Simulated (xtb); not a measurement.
# Energy and gradient calculation, with input and output: C$_{2}$H$_{5}$GeOS (charge −1)

System: C$_{2}$H$_{5}$GeOS, charge −1.
Method: GFN0-xTB (xtb 6.7.1).

The geometry comes from this level: GFN2-xTB.

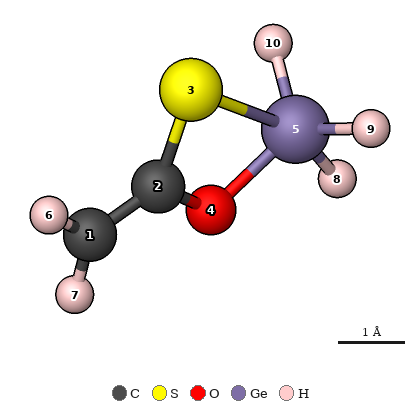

The structure as given in the input (ball-and-stick view, seen at a tilt; atoms are numbered from 1 in the order of the input). Sticks mark near contacts. Bond lengths as drawn: C–C 1.33 Å, C–H 1.07 to 1.08 Å, C–O 1.36 Å, C–S 1.72 Å, Ge–H 1.52 to 1.55 Å, Ge–O 1.80 Å and Ge–S 2.60 Å.

**Results in brief**

```tsv
quantity	value
outcome	converged
electrons treated	30
total energy	−17.069641 hartree
dispersion energy	−0.003434 hartree
basis functions	42
largest force	2.006 eV/Å
HOMO	−10.71 eV
LUMO	−6.36 eV
hardware	1 thread of Intel Xeon @ 2.50GHz (Skylake/Cascade Lake), 16 GiB of memory available, shared host
peak memory	0.069 GiB
```

**Input file (struc.xyz)**
```
10
start
C     -1.45039000     1.28858000     1.00515000
C     -0.43103000     0.57100000     0.53406000
S      1.17534000     0.54165000     1.15977000
O     -0.56683000    -0.24819000    -0.54363000
Ge     1.01387000    -1.04858000    -0.88602000
H     -1.32467000     1.93093000     1.85706000
H     -2.42252000     1.23925000     0.54042000
H      0.43717000    -1.82897000    -2.09857000
H      1.46100000    -2.19636000    -0.00252000
H      2.10806000    -0.24930000    -1.56572000
```

Launched with:
```bash
xtb --gfn 0 --json -c -1 --grad -- struc.xyz | tee run.log
```

**Output**
```
* xtb version 6.7.1
   ID    Z sym.   atoms
    1    6 C      1, 2
    2   16 S      3
    3    8 O      4
    4   32 Ge     5
    5    1 H      6-10

           -------------------------------------------------
          |                Calculation Setup                |
           -------------------------------------------------

          program call               : xtb --gfn 0 --json -c -1 --grad -- struc.xyz
          coordinate file            : struc.xyz
          omp threads                :                     1

           -------------------------------------------------
          |                 G F N 0 - x T B                 |
           -------------------------------------------------

      * Hamiltonian:
        H0-scaling (s, p, d)           2.000000    2.486800    2.270000
        zeta-weighting                 1.000000
      * Dispersion:
        s8                             2.850000
        a1                             0.800000
        a2                             4.600000
        s9                             0.000000
      * Repulsion:
        kExp                           1.500000
        rExp                           1.000000
      * Coulomb:
        alpha                          0.000000
        third order                    atomic
        anisotropic                    false
      * Polar bond correction:
        rad-shift                      0.053700
        strength                      -0.012900
        en-exp                         3.484700
        en-scale                       0.509700

          ...................................................
          :                      SETUP                      :
          :.................................................:
          :  # basis functions                  42          :
          :  # atomic orbitals                  40          :
          :  # shells                           22          :
          :  # electrons                        30          :
          :  electronic temp.          300.0000000     K    :
          :  accuracy                    1.0000000          :
          :  -> integral cutoff          0.2500000E+02      :
          :  -> integral neglect         0.1000000E-07      :
          ...................................................
  Checking positiv definite overlap ...  done.

         #    Occupation            Energy/Eh            Energy/eV
      -------------------------------------------------------------
         1        2.0000           -0.7486350             -20.3714
       ...           ...                  ...                  ...
         9        2.0000           -0.4966014             -13.5132
        10        2.0000           -0.4890901             -13.3088
        11        2.0000           -0.4781341             -13.0107
        12        2.0000           -0.4418819             -12.0242
        13        2.0000           -0.4199889             -11.4285
        14        2.0000           -0.4047090             -11.0127
        15        2.0000           -0.3936600             -10.7120 (HOMO)
        16                         -0.2337416              -6.3604 (LUMO)
        17                         -0.1989759              -5.4144
        18                         -0.1492283              -4.0607
        19                         -0.1260079              -3.4288
        20                         -0.1067971              -2.9061
       ...                                ...                  ...
        40                          1.6105534              43.8254
      -------------------------------------------------------------
                  HL-Gap            0.1599184 Eh            4.3516 eV
             Fermi-level            0.0000000 Eh            0.0000 eV

 EHT (total)                   0 d,  0 h,  0 min,  0.004 sec
 EHT setup                      ...        0 min,  0.000 sec (  1.781%)
 Coordination number            ...        0 min,  0.000 sec (  0.924%)
 EEQ model density              ...        0 min,  0.000 sec (  0.992%)
 D4 Dispersion                  ...        0 min,  0.000 sec (  3.506%)
 Integral evaluation            ...        0 min,  0.001 sec ( 31.052%)
 Cholesky factorization         ...        0 min,  0.000 sec (  1.037%)
 Zeroth order Hamiltonian       ...        0 min,  0.000 sec ( 11.047%)
 Gradient calculation           ...        0 min,  0.002 sec ( 46.059%)

         :::::::::::::::::::::::::::::::::::::::::::::::::::::
         ::                     SUMMARY                     ::
         :::::::::::::::::::::::::::::::::::::::::::::::::::::
         :: total energy             -17.069640961208 Eh    ::
         :: gradient norm              0.045603427949 Eh/a0 ::
         :: HOMO-LUMO gap              4.351600408272 eV    ::
         ::.................................................::
         :: H0 energy                -15.936703473473 Eh    ::
         :: repulsion energy           0.137025245127 Eh    ::
         :: electrostat energy        -1.254270084271 Eh    ::
         :: -> Gsolv                   0.000000000000 Eh    ::
         ::    -> Gsasa                0.000000000000 Eh    ::
         ::    -> Gshift               0.000000000000 Eh    ::
         :: dispersion energy         -0.003434382779 Eh    ::
         :: short-range corr.         -0.012258265812 Eh    ::
         :: add. restraining           0.000000000000 Eh    ::
         :: total charge              -1.000000000000 e     ::
         :::::::::::::::::::::::::::::::::::::::::::::::::::::

           -------------------------------------------------
          |                Property Printout                |
           -------------------------------------------------

    * Orbital Energies and Occupations

         #    Occupation            Energy/Eh            Energy/eV
      -------------------------------------------------------------
         1        2.0000           -0.7486350             -20.3714
       ...           ...                  ...                  ...
         3        2.0000           -0.6387809             -17.3821
         4        2.0000           -0.6228809             -16.9495
         5        2.0000           -0.5718540             -15.5609
         6        2.0000           -0.5462426             -14.8640
         7        2.0000           -0.5209427             -14.1756
         8        2.0000           -0.5091626             -13.8550
         9        2.0000           -0.4966014             -13.5132
        10        2.0000           -0.4890901             -13.3088
        11        2.0000           -0.4781341             -13.0107
        12        2.0000           -0.4418819             -12.0242
        13        2.0000           -0.4199889             -11.4285
        14        2.0000           -0.4047090             -11.0127
        15        2.0000           -0.3936600             -10.7120 (HOMO)
        16                         -0.2337416              -6.3604 (LUMO)
        17                         -0.1989759              -5.4144
        18                         -0.1492283              -4.0607
        19                         -0.1260079              -3.4288
        20                         -0.1067971              -2.9061
        21                         -0.1020885              -2.7780
        22                         -0.0971663              -2.6440
        23                         -0.0944789              -2.5709
        24                         -0.0914305              -2.4879
        25                         -0.0748518              -2.0368
        26                         -0.0436600              -1.1880
       ...                                ...                  ...
        40                          1.6105534              43.8254
      -------------------------------------------------------------
                  HL-Gap            0.1599184 Eh            4.3516 eV
             Fermi-level            0.0000000 Eh            0.0000 eV

     #   Z          covCN         q      C6AA      α(0)
     1   6 C        2.879    -0.513    46.510    11.145
     2   6 C        3.054     0.303    23.009     7.843
     3  16 S        1.768    -0.329   152.617    20.830
     4   8 O        1.665    -0.633    25.760     6.866
     5  32 Ge       4.526     0.688   172.465    23.411
     6   1 H        0.926     0.065     2.142     2.289
     7   1 H        0.926     0.093     1.852     2.128
     8   1 H        0.922    -0.205    11.237     5.242
     9   1 H        0.934    -0.234    13.797     5.808
    10   1 H        0.934    -0.234    13.787     5.806

 Mol. C6AA /au·bohr⁶  :       3091.564387
 Mol. C8AA /au·bohr⁸  :     118360.335808
 Mol. α(0) /au        :         91.366331

Wiberg/Mayer (AO) data.
largest (>0.10) Wiberg bond orders for each atom

 ---------------------------------------------------------------------------
     #   Z sym  total        # sym  WBO       # sym  WBO       # sym  WBO
 ---------------------------------------------------------------------------
     1   6 C    3.888 --     2 C    1.717     6 H    0.974     7 H    0.971
                             4 O    0.103     3 S    0.102
     2   6 C    3.926 --     1 C    1.717     3 S    1.094     4 O    1.092
     3  16 S    1.826 --     2 C    1.094     5 Ge   0.463     1 C    0.102
                             4 O    0.101
     4   8 O    2.303 --     2 C    1.092     5 Ge   0.913     1 C    0.103
                             3 S    0.101
     5  32 Ge   4.046 --     4 O    0.913     9 H    0.881    10 H    0.881
                             8 H    0.868     3 S    0.463
     6   1 H    0.987 --     1 C    0.974
     7   1 H    0.991 --     1 C    0.971
     8   1 H    0.944 --     5 Ge   0.868
     9   1 H    0.971 --     5 Ge   0.881
    10   1 H    0.971 --     5 Ge   0.881
 ---------------------------------------------------------------------------

Topologies differ in total number of bonds
Writing topology from bond orders to xtbtopo.mol

 dipole moment from electron density (au)
     X       Y       Z
  -0.9853  -0.4592  -0.9746  total (Debye):    3.711

           -------------------------------------------------
          | TOTAL ENERGY              -17.069640961208 Eh   |
          | GRADIENT NORM               0.045603427949 Eh/α |
          | HOMO-LUMO GAP               4.351600408272 eV   |
           -------------------------------------------------

------------------------------------------------------------------------
------------------------------------------------------------------------
 total:
 *  cpu-time:     0 d,  0 h,  0 min,  0.015 sec
 * ratio c/w:     1.000 speedup
 SCF:
 *  cpu-time:     0 d,  0 h,  0 min,  0.004 sec
 * ratio c/w:     1.000 speedup
```

**Standard error**
```
normal termination of xtb
```

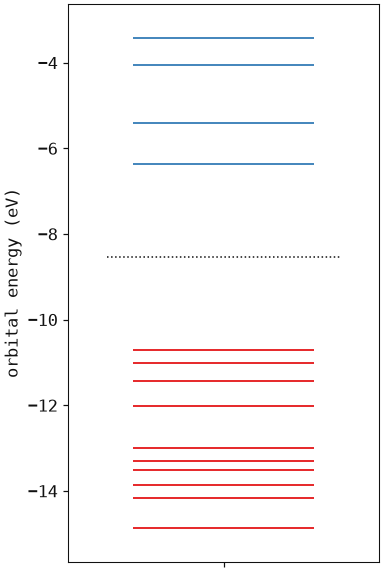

Orbital energies near the frontier; the dotted line parts filled from empty levels, and levels within 0.02 eV of each other stand side by side. Highest filled −10.71 eV, lowest empty −6.36 eV, 4.35 eV apart.
